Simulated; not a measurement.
C3HP (SMILES C#CC#P)

```xyz
5

C     0.0000    0.0000   -0.1555
C     0.0000    0.0000   -1.3737
C     0.0000    0.0000    1.2050
P     0.0000    0.0000    2.7644
H     0.0000    0.0000   -2.4402
```

Geometry: B3LYP/6-31G*.

Method: isolated molecule in a Gaussian basis; Kohn-Sham density functional theory, functional PBE0.

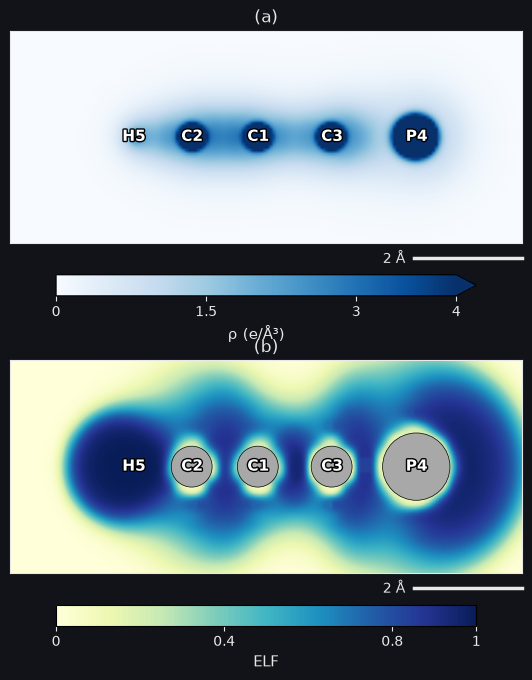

Figure 1. (a) total electron density; (b) ELF on a plane that holds the molecular axis. Grey discs cover the atomic cores in the ELF map.

### Describe what can be read from this map.

Atoms in the plane: C, P and H. C–C (1.22 Å): the density is about 2.7 e/Å³ at the midpoint; the ELF peaks at about 0.85 between the atoms (a short, multiple covalent bond). C–P (1.56 Å): the density is about 1.6 e/Å³ at the midpoint; the ELF peaks at about 0.85 between the atoms, as expected for localised, covalent bonding. C–H (1.07 Å): ρ is about 2.2 e/Å³ halfway; the ELF climbs to about 1 towards the hydrogen, as it does in any bond to H: an ordinary covalent bond to hydrogen. C–C (1.36 Å): ρ is about 2.2 e/Å³ halfway; the ELF peaks at about 0.95 between the atoms; a covalent bond. The ELF also peaks beside P4, away from the bonds: lone-pair regions.

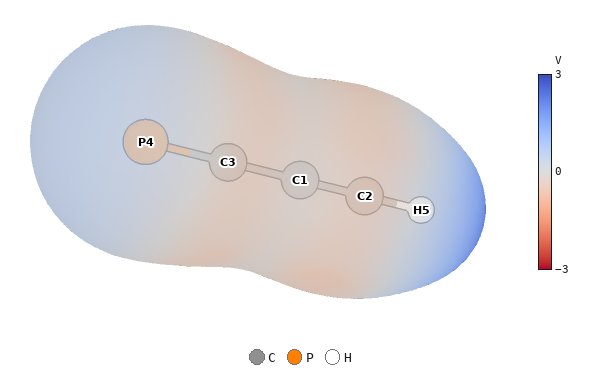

Figure 2. The electrostatic potential painted on the density surface at 0.002 e/bohr³, seen at a tilt; red is negative and blue positive.

### Where is the surface potential most negative and most positive?

The most negative region (about −0.5 V) lies over C1 and C2, the most positive (about +2.1 V) over H5.

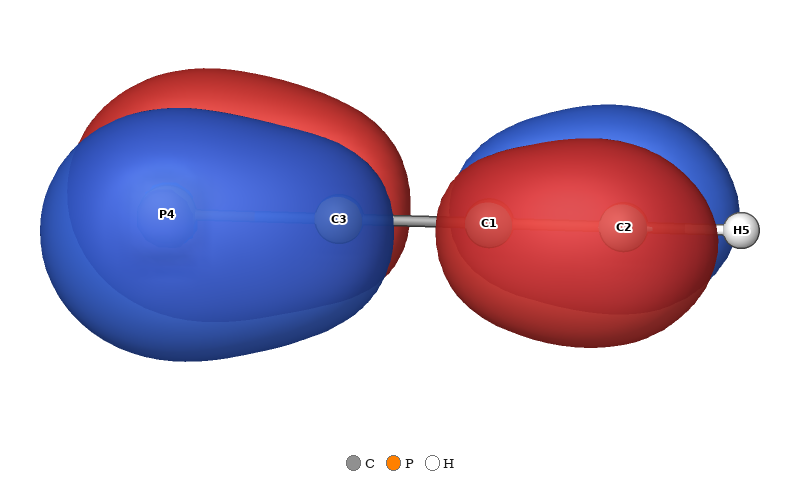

Figure 3. The HOMO at ±0.1 Å⁻³ᐟ² (blue and red are the two phases), seen from one side.

### Where does this orbital lie, and at what energy?

By Hirshfeld shares it lies mainly on P4 (about 40 %), C2 (about 25 %), C3 (about 20 %) and C1 (about 15 %). It is one of a degenerate set, so its orientation is arbitrary. Its energy is −7.45 eV.

Time and hardware: the run behind this (5 atoms in its input) took 6 s of wall time on one thread of AMD EPYC 7R43 (Zen 3). Command: `dft run input.yaml --threads 1 --pin off --max-ram 2610MiB --events-out events.jsonl --progress --plain --runs-dir runs`. The host was shared, so the time is rough. The program was a development build.
